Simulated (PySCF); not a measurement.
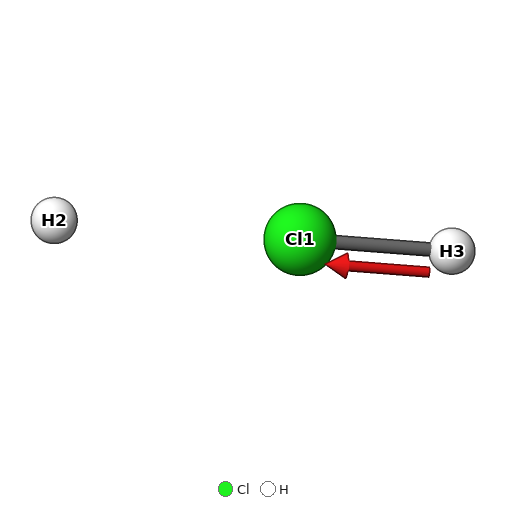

The arrows show one normal mode. State: charge −1, singlet. Harmonic vibrations computed with RKS-based PBE0, Cl def2-TZVPD, H def2-TZVPD; non-relativistic; density fitting (PySCF 2.14.0) at a stationary point of the same level.

> What kind of motion is it?

Mostly Cl–H stretching.

> Estimate its harmonic wavenumber.

2139 cm⁻¹, symmetry σ+ in C∞v, infrared intensity 2962 km/mol; it is mode 4 of 4 counted from the lowest.

The PySCF run behind this (3 atoms in its input) needed 12 s on 2 threads of Arm Neoverse N1. The host was shared, so the time is rough.
